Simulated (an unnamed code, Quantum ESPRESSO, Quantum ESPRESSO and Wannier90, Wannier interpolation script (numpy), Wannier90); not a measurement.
**free-standing square Fe monolayer, spacing 2.52 A: intrinsic Hall effects**

Wanted: a Wannier model of free-standing square Fe monolayer, spacing 2.52 A with spin–orbit coupling, checked against the run, and its Hall response.

Program: Quantum ESPRESSO and Wannier90. Level of theory: PBE, plane waves, spinors with spin–orbit coupling; Wannier interpolation. Results are calculated unless marked as measured.

**1. Set-up**

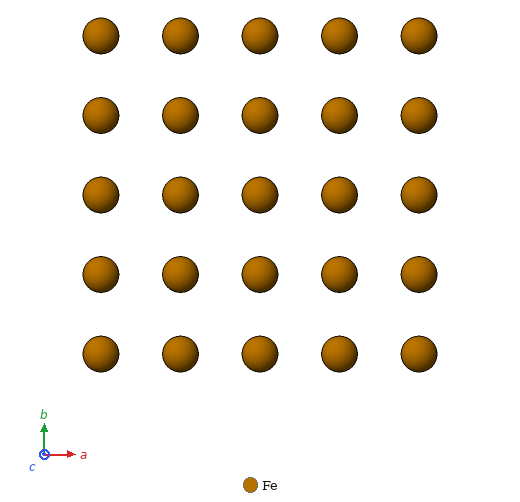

The starting structure, seen from above (iron orange). 4×4×1 cells are drawn. Some periodic images of atoms are drawn too.

The cell holds 1 atom: 1 Fe. Cell: a = 2.520 Å, b = 2.520 Å, c = 14.000 Å, α = 90.0°, β = 90.0°, γ = 90.0°. model lattice. Vacuum lies along c.

 

**2. Self-consistent run**

Anomalous and spin Hall currents need spin–orbit coupling here, so the states are spinors from the start. The run fixes the density and the energy scale for the windows of the Wannier step. With the coupling on, the direction of the moments lowers the symmetry and decides which components may be finite.

Starting order: parallel moments, majority spin along (0.00, 0.00, 1.00).

Contents of scf.in:

```
&control
  calculation = 'scf', prefix = 'w', outdir = './tmp', pseudo_dir = './pseudo'
/
&system
  ibrav = 0, nat = 1, ntyp = 1
  ecutwfc = 92
  occupations = 'smearing', smearing = 'fd', degauss = 0.003675
  nbnd = 29
  noncolin = .true., lspinorb = .true.
  starting_magnetization(1) = 0.262, angle1(1) = 0.0000, angle2(1) = 0.0000
/
&electrons
  conv_thr = 1e-09, mixing_beta = 0.1, mixing_mode = 'plain', electron_maxstep = 100
/
CELL_PARAMETERS angstrom
 2.52000000 0.00000000 0.00000000
 0.00000000 2.52000000 0.00000000
 0.00000000 0.00000000 14.00000000
ATOMIC_SPECIES
 Fe 1.0 Fe.upf
ATOMIC_POSITIONS crystal
 Fe 0.00000000 0.00000000 0.50000000
K_POINTS automatic
 8 8 1 0 0 0
```

Command:

```console
> OMP_NUM_THREADS=1 mpirun -n 2 pw.x -nk 2 -in scf.in > scf.out
```

Log:

```text
[excerpt: banner, timings and solver notes left out]
Program PWSCF v.7.5 starts
     bravais-lattice index     =            0
     lattice parameter (alat)  =       4.7621  a.u.
     unit-cell volume          =     599.9647 (a.u.)^3
     number of atoms/cell      =            1
     number of atomic types    =            1
     number of electrons       =        16.00
     number of Kohn-Sham states=           29
     kinetic-energy cutoff     =      92.0000  Ry
     charge density cutoff     =     368.0000  Ry
     scf convergence threshold =      1.0E-09
     mixing beta               =       0.1000
     number of iterations used =            8  plain     mixing
     Exchange-correlation= PBE
                           (   1   4   3   4   0   0   0)
     Noncollinear calculation with spin-orbit
     celldm(1)=   4.762110  celldm(2)=   0.000000  celldm(3)=   0.000000
     celldm(4)=   0.000000  celldm(5)=   0.000000  celldm(6)=   0.000000
     crystal axes: (cart. coord. in units of alat)
               a(1) = (   1.000000   0.000000   0.000000 )
               a(2) = (   0.000000   1.000000   0.000000 )
               a(3) = (   0.000000   0.000000   5.555556 )
     reciprocal axes: (cart. coord. in units 2 pi/alat)
               b(1) = (  1.000000  0.000000  0.000000 )
               b(2) = (  0.000000  1.000000  0.000000 )
               b(3) = (  0.000000  0.000000  0.180000 )
     PseudoPot. # 1 for Fe read from file:
     ./pseudo/Fe.upf
     Pseudo is Norm-conserving + core correction, Zval = 16.0
     Generated using ONCVPSP code by D. R. Hamann
     atomic species   valence    mass     pseudopotential
     Fe               16.00     1.00000     Fe( 1.00)
     16 Sym. Ops., with inversion, found
   Cartesian axes
     site n.     atom                  positions (alat units)
         1        Fe     tau(   1) = (   0.0000000   0.0000000   2.7777778  )
     number of k points=    15  Fermi-Dirac smearing, width (Ry)=  0.0037
                       cart. coord. in units 2pi/alat
        k(    1) = (   0.0000000   0.0000000   0.0000000), wk =   0.0156250
        k(    2) = (   0.0000000   0.1250000   0.0000000), wk =   0.0625000
        k(    3) = (   0.0000000   0.2500000   0.0000000), wk =   0.0625000
        k(    4) = (   0.0000000   0.3750000   0.0000000), wk =   0.0625000
        k(    5) = (   0.0000000  -0.5000000   0.0000000), wk =   0.0312500
        k(    6) = (   0.1250000   0.1250000   0.0000000), wk =   0.0625000
        k(    7) = (   0.1250000   0.2500000   0.0000000), wk =   0.1250000
        k(    8) = (   0.1250000   0.3750000   0.0000000), wk =   0.1250000
[... cut ...]
          k = 0.2500-0.5000 0.0000 (  8940 PWs)   bands (ev):
   -89.6313 -86.3743 -56.3425 -56.2715 -55.1827 -52.7799 -52.3191 -51.9038
    -4.4542  -4.2704  -3.8292  -3.4609  -2.8628  -1.9369  -1.6047  -0.7161
    -0.4990   0.3254   2.0161   2.8640   3.1046   4.5570   6.3262   7.2153
     8.1011   8.3067   9.7499   9.7863   9.9384
          k = 0.3750 0.3750 0.0000 (  8934 PWs)   bands (ev):
   -89.6264 -86.3689 -56.3572 -56.2684 -55.2050 -52.7948 -52.3153 -51.9304
    -4.8398  -4.0202  -3.8636  -3.6382  -2.3844  -2.2220  -1.2734  -0.9917
     0.3805   0.4998   1.4159   2.3265   6.3950   6.4571   7.0746   7.2068
     9.0590   9.1406   9.8444  10.4000  10.6498
          k = 0.3750-0.5000 0.0000 (  8960 PWs)   bands (ev):
   -89.6229 -86.3650 -56.3700 -56.2662 -55.2187 -52.8092 -52.3126 -51.9456
    -5.0122  -4.1067  -3.8716  -3.5743  -2.5041  -1.8877  -1.3282  -1.0140
     0.4628   0.8938   3.8653   4.1260   4.5107   5.0568   8.2964   9.2636
     9.6660   9.7353  10.7766  11.1000  11.3315
          k =-0.5000-0.5000 0.0000 (  8956 PWs)   bands (ev):
   -89.6193 -86.3612 -56.3821 -56.2640 -55.2328 -52.8226 -52.3098 -51.9615
    -5.2114  -4.0617  -4.0048  -3.5047  -2.7025  -1.4265  -1.2342  -1.1755
     0.5649   1.6393   4.9909   5.1248   5.4485   5.5798   9.1938   9.5928
    10.0618  10.3405  10.7911  11.2647  11.3562
     the Fermi energy is    -1.0628 ev
!    total energy              =    -250.50137264 Ry
     estimated scf accuracy    <          5.6E-10 Ry
     smearing contrib. (-TS)   =      -0.00134747 Ry
     internal energy E=F+TS    =    -250.50002517 Ry
     The total energy is F=E-TS. E is the sum of the following terms:
     one-electron contribution =    -633.09180718 Ry
     hartree contribution      =     314.95644621 Ry
     xc contribution           =     -35.44498489 Ry
     ewald contribution        =     103.08032069 Ry
     total magnetization       =     0.00    -0.00     3.16 Bohr mag/cell
     absolute magnetization    =     3.24 Bohr mag/cell
     convergence has been achieved in  18 iterations
     XML data file, charge density, pseudopotentials, collected wavefunctions
     Called by init_run:
     Called by electrons:
     Called by c_bands:
     Called by *egterg:
     Called by h_psi:
                                        0.00s GPU  (     540 calls)
     General routines
     Parallel routines
=------------------------------------------------------------------------------=
   JOB DONE.
=------------------------------------------------------------------------------=
=------------------------------------------------------------------------------=
   JOB DONE.
=------------------------------------------------------------------------------=
```

Run time: 82 s. Hardware: 2 MPI ranks of Arm Neoverse V2, shared host; 2.7 min of CPU time.

Read from the output:

```yaml
fermi_energy: -1.063 eV
magnetization: 0, 0, 3.16 μB
absolute_magnetization: 3.24 μB
```

Spin moment in the sphere by atom:

| atom | x (μB) | y (μB) | z (μB) | size |
| --- | --- | --- | --- | --- |
| Fe1 | 0.00 | 0.00 | 3.07 | 3.07 |

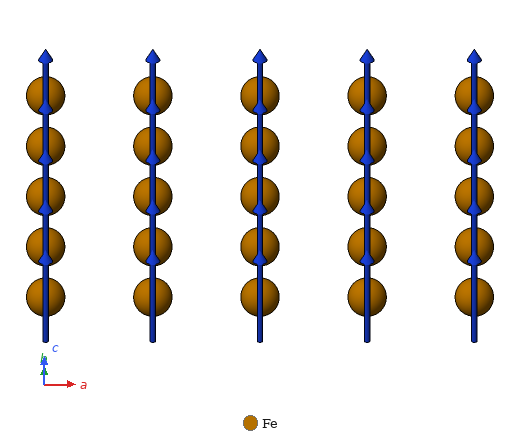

Spin moment in the sphere as arrows, the longest 3.07 μB. 4×4×1 cells are drawn. Some periodic images of atoms are drawn too.

The run ends ferromagnetic, in the typed pattern.

**3. Reference path**

A path that lies mostly off the mesh serves as the test of the interpolation.

Contents of bands.in:

```
&control
  calculation = 'bands', prefix = 'w', outdir = './tmp', pseudo_dir = './pseudo', verbosity = 'low'
/
&system
  ibrav = 0, nat = 1, ntyp = 1
  ecutwfc = 92
  occupations = 'smearing', smearing = 'fd', degauss = 0.003675
  nbnd = 29
  noncolin = .true., lspinorb = .true.
  starting_magnetization(1) = 0.262, angle1(1) = 0.0000, angle2(1) = 0.0000
/
&electrons
  conv_thr = 1e-09, mixing_beta = 0.1, mixing_mode = 'plain', electron_maxstep = 100, diago_full_acc = .true.
/
CELL_PARAMETERS angstrom
 2.52000000 0.00000000 0.00000000
 0.00000000 2.52000000 0.00000000
 0.00000000 0.00000000 14.00000000
ATOMIC_SPECIES
 Fe 1.0 Fe.upf
ATOMIC_POSITIONS crystal
 Fe 0.00000000 0.00000000 0.50000000
K_POINTS crystal_b
4
 0.00000000 0.00000000 0.00000000 10
 0.00000000 0.50000000 0.00000000 10
 0.50000000 0.50000000 0.00000000 10
 0.00000000 0.00000000 0.00000000 10
```

Command:

```console
> OMP_NUM_THREADS=1 mpirun -n 2 pw.x -nk 2 -in bands.in > bands.out
```

Log:

```text
[excerpt: banner, timings and solver notes left out]
[banner, memory and clock lines left out]
     bravais-lattice index     =            0
     lattice parameter (alat)  =       4.7621  a.u.
     unit-cell volume          =     599.9647 (a.u.)^3
     number of atoms/cell      =            1
     number of atomic types    =            1
     number of electrons       =        16.00
     number of Kohn-Sham states=           29
     kinetic-energy cutoff     =      92.0000  Ry
     charge density cutoff     =     368.0000  Ry
     Exchange-correlation= PBE
[...]
-1.0164  -0.7447  -0.7280   0.2549   0.4897   1.2637   2.7036   2.8074
     3.7887   3.7972   4.2617   4.4565   7.2216
          k = 0.0000 0.0000 0.0000 (  8969 PWs)   bands (ev):
   -89.6677 -86.4142 -56.2951 -56.2066 -55.0359 -52.6245 -52.3476 -51.7404
    -6.5267  -5.9092  -4.7962  -4.3244  -2.9278  -2.8626  -2.3723  -2.3660
    -1.0649  -0.9591  -0.6278   0.2643   0.3280   1.3232   2.5892   2.6957
     3.6634   3.6636   4.1491   4.3492   7.0956
     XML data file, pseudopotentials, collected wavefunctions
                                        0.00s GPU  (     757 calls)
                                        0.00s GPU  (     757 calls)
```

Wall time 68 s (2 MPI ranks); 2.3 min of CPU time.

**4. Non-self-consistent run**

This interface needs every point of a uniform mesh, without symmetry, and many empty states for the outer window.

Contents of nscf.in:

```
&control
  calculation = 'nscf', prefix = 'w', outdir = './tmp', pseudo_dir = './pseudo', verbosity = 'low'
/
&system
  ibrav = 0, nat = 1, ntyp = 1
  ecutwfc = 92
  occupations = 'smearing', smearing = 'fd', degauss = 0.003675
  nbnd = 89
  noncolin = .true., lspinorb = .true.
  starting_magnetization(1) = 0.262, angle1(1) = 0.0000, angle2(1) = 0.0000
  nosym = .true., noinv = .true.
/
&electrons
  conv_thr = 1e-09, mixing_beta = 0.1, mixing_mode = 'plain', electron_maxstep = 100, diago_full_acc = .true.
/
CELL_PARAMETERS angstrom
 2.52000000 0.00000000 0.00000000
 0.00000000 2.52000000 0.00000000
 0.00000000 0.00000000 14.00000000
ATOMIC_SPECIES
 Fe 1.0 Fe.upf
ATOMIC_POSITIONS crystal
 Fe 0.00000000 0.00000000 0.50000000
K_POINTS crystal
25
 0.0000000000 0.0000000000 0.0000000000 0.04000000
 0.0000000000 0.2000000000 0.0000000000 0.04000000
 0.0000000000 0.4000000000 0.0000000000 0.04000000
 ... (the rest of the uniform mesh)
```

Command:

```console
> OMP_NUM_THREADS=1 mpirun -n 2 pw.x -nk 2 -in nscf.in > nscf.out
```

Log:

```text
[excerpt: banner, timings and solver notes left out]
[banner, memory and clock lines left out]
     bravais-lattice index     =            0
     lattice parameter (alat)  =       4.7621  a.u.
     unit-cell volume          =     599.9647 (a.u.)^3
     number of atoms/cell      =            1
     number of atomic types    =            1
     number of electrons       =        16.00
     number of Kohn-Sham states=           89
     kinetic-energy cutoff     =      92.0000  Ry
     charge density cutoff     =     368.0000  Ry
[...]
21.0909  21.1644  21.4907  21.6146  23.2922  23.3263  23.3598  23.3619
    23.3946  23.4163  23.4557  23.6838  25.7009  26.3477  28.2068  28.3592
    28.4018  28.4512  28.5081  28.5518  28.5744  28.9067  28.9662  29.0571
    29.0869  29.1833  29.4548  29.6046  29.8384  29.8837  32.3433  32.5031
    33.1287
     the Fermi energy is    -1.0881 ev
     (compare with:    -1.0628 eV, computed in scf)
     XML data file, pseudopotentials, collected wavefunctions
                                        0.00s GPU  (     603 calls)
                                        0.00s GPU  (     603 calls)
```

The job ended after 4.2 min (2 MPI ranks; 8.4 min of CPU time).

**5. Overlaps, projections and spin matrices**

Overlaps between neighbouring points give spreads and the position operator; the spin matrices serve the spin current.

Contents of pw2wan.in:

```
&inputpp
  outdir = './tmp', prefix = 'w', seedname = 'w'
  write_mmn = .true., write_amn = .true., write_spn = .true., spn_formatted = .true.
/
```

Command:

```console
> OMP_NUM_THREADS=1 mpirun -n 2 pw2wannier90.x -in pw2wan.in > pw2wannier90.out
```

Log:

```text
[excerpt: banner, timings and solver notes left out]
[banner, memory and clock lines left out]
     Reading nscf_save data
     ./tmp/w.save/
     IMPORTANT: XC functional enforced from input :
     Exchange-correlation= PBE
                           (   1   4   3   4   0   0   0)
     Any further DFT definition will be discarded
     Please, verify this is what you really want
     Reading collected, re-writing distributed wavefunctions
      Spin CASE ( non-collinear )
  Wannier mode is: standalone
  -----------------
  *** Reading nnkp
  -----------------
[...]
0.000000    0.000000    2.777778  1  1  1    1.000000
[... cut ...]
  *** Compute  A projections
  Number of local k points =       25
  AMN calculated
  ---------------
  *** Compute  M
  ---------------
  Number of local k points =       25
  MMN calculated
  ------------------
  *** Compute  Spin
  ------------------
  Number of local k points =       25
  SPIN calculated
  *** Orbital terms are not computed
  *** SHC terms are not computed
  ----------------
  *** Write bands
  ----------------
  *** Plot info is not printed
  *** Parity info is not printed
  ------------
  *** Stop pp
  ------------
     Internal routines:
     Internal routines:
```

The job ended after 39 s (2 MPI ranks).

**6. Wannier90**

Wannier90 first disentangles the subspace, then fixes the gauge.

Contents of w.win:

```
num_wann = 18
num_bands = 81
exclude_bands = 1-8
dis_win_max = 27.01
dis_froz_max = 1.94
dis_num_iter = 200
dis_conv_tol = 1e-7
dis_mix_ratio = 0.8
num_iter = 200
conv_tol = 1e-6
conv_window = 4
num_print_cycles = 50
guiding_centres = true
spinors = true
spn_formatted = true
write_u_matrices = true
begin projections
f=0.000000,0.000000,0.500000:s;p;d
end projections
begin unit_cell_cart
ang
 2.52000000 0.00000000 0.00000000
 0.00000000 2.52000000 0.00000000
 0.00000000 0.00000000 14.00000000
end unit_cell_cart
begin atoms_frac
Fe 0.00000000 0.00000000 0.50000000
end atoms_frac
mp_grid = 5 5 1
begin kpoints
 0.0000000000 0.0000000000 0.0000000000
 0.0000000000 0.2000000000 0.0000000000
 0.0000000000 0.4000000000 0.0000000000
 ... (the rest of the uniform mesh)
end kpoints
```

Command:

```console
> OMP_NUM_THREADS=1 mpirun -n 2 wannier90.x w > wannier90.out
```

Log:

```text
[excerpt: banners, tables of k-points and intermediate centres left out]
                                    SYSTEM
                                    ------
                              Lattice Vectors (Ang)
                    a_1     2.520000   0.000000   0.000000
                    a_2     0.000000   2.520000   0.000000
                    a_3     0.000000   0.000000  14.000000
                   Unit Cell Volume:      88.90560  (Ang^3)
                        Reciprocal-Space Vectors (Ang^-1)
                    b_1     2.493328   0.000000   0.000000
                    b_2     0.000000   2.493328   0.000000
                    b_3     0.000000   0.000000   0.448799
 *----------------------------------------------------------------------------*
 |   Site       Fractional Coordinate          Cartesian Coordinate (Ang)     |
 +----------------------------------------------------------------------------+
 | fe   1   0.00000   0.00000   0.50000   |    0.00000   0.00000   7.00000    |
 *----------------------------------------------------------------------------*
                                ------------
                                K-POINT GRID
                                ------------
             Grid size =  5 x  5 x  1      Total points =   25
 *---------------------------------- MAIN ------------------------------------*
 |  Number of Wannier Functions               :                18             |
 |  Number of Objective Wannier Functions     :                18             |
 |  Number of input Bloch states              :                81             |
 |  Output verbosity (1=low, 5=high)          :                 1             |
[... cut ...]
[... further iterations ...]
             <<<      Delta < 1.000E-07  over  3 iterations     >>>
             <<< Disentanglement convergence criteria satisfied >>>
        Final Omega_I    15.74355987 (Ang^2)
 +----------------------------------------------------------------------------+
 Writing checkpoint file w.chk... done
 *------------------------------- WANNIERISE ---------------------------------*
[... further iterations ...]
 Initial State
      0     0.251E+02     0.0000000000       25.0527363363       1.03  <-- CONV
      1    -0.849E+00     0.8134073082       24.2039596011       1.03  <-- CONV
     50    -0.331E-01     0.2063752879       20.5631793140       1.22  <-- CONV
             <<<     Delta < 1.000E-06  over  4 iterations     >>>
             <<< Wannierisation convergence criteria satisfied >>>
 Final State
  WF centre and spread    1  ( -0.000029,  0.000035, -5.983603 )     1.51074981
  WF centre and spread    2  (  0.000023, -0.000084, -5.928685 )     1.42731362
  WF centre and spread    3  ( -0.000028,  0.000035,  5.983607 )     1.51067713
  WF centre and spread    4  (  0.000022, -0.000083,  5.928688 )     1.42727305
  WF centre and spread    5  (  0.000089,  0.000001, -6.999672 )     2.22685551
  WF centre and spread    6  ( -0.000083, -0.000002, -6.999700 )     2.33506627
  WF centre and spread    7  ( -0.000000, -0.000110, -6.999672 )     2.22685550
  WF centre and spread    8  (  0.000003,  0.000309, -6.999700 )     2.33506618
  WF centre and spread    9  ( -0.000020,  0.000025, -7.000000 )     0.51617639
  WF centre and spread   10  (  0.000026, -0.000098, -7.000000 )     0.65796076
  WF centre and spread   11  (  0.000005,  0.000000,  6.999684 )     0.52078581
  WF centre and spread   12  ( -0.000006, -0.000000,  6.999711 )     0.65302237
  WF centre and spread   13  ( -0.000000, -0.000006,  6.999684 )     0.52078581
  WF centre and spread   14  (  0.000000,  0.000021,  6.999711 )     0.65302237
  WF centre and spread   15  ( -0.000006,  0.000007, -7.000000 )     0.42838548
  WF centre and spread   16  (  0.000005, -0.000020, -7.000000 )     0.46154643
  WF centre and spread   17  (  0.000000, -0.000000, -7.000000 )     0.49510722
  WF centre and spread   18  ( -0.000002,  0.000001, -7.000000 )     0.59425244
  Sum of centres and spreads (  0.000000,  0.000030,-41.999947 )    20.50090214
         Spreads (Ang^2)       Omega I      =    15.743559871
        ================       Omega D      =     0.004247779
                               Omega OD     =     4.753094493
    Final Spread (Ang^2)       Omega Total  =    20.500902143
 Writing checkpoint file w.chk... done
 *---------------------------------------------------------------------------*
 |                               PLOTTING                                    |
 *---------------------------------------------------------------------------*
 *===========================================================================*
 *===========================================================================*
 All done: wannier90 exiting
```

Hardware: 2 MPI ranks.

Read from the output:

| Quantity | Value |
| --- | --- |
| gauge-invariant spread | 15.74 Å² |
| diagonal spread | 0.004248 Å² |
| off-diagonal spread | 4.753 Å² |
| total spread | 20.50 Å² |

(Part 1 of 2 ends here.)

[Logs and program files are shortened in this print: banners, set-up blocks, solver, clock and traceback lines can be left out without a mark of their own.]

[Logs are printed without paths, hosts, clocks, repeated set-up lines and the standing remarks that a program may print on its own settings, such as how far it seeks lower states.]

[Hosts, paths, dates, database ids (printed as entryN), source tags and the programs' standing remarks are cut or masked in the printed files.]

[Where a cell is said to come from a database of computed structures, the database is the Materials Project.]

[Lattice constants of own cells that a recipe calls measured were typed without a cited source.]
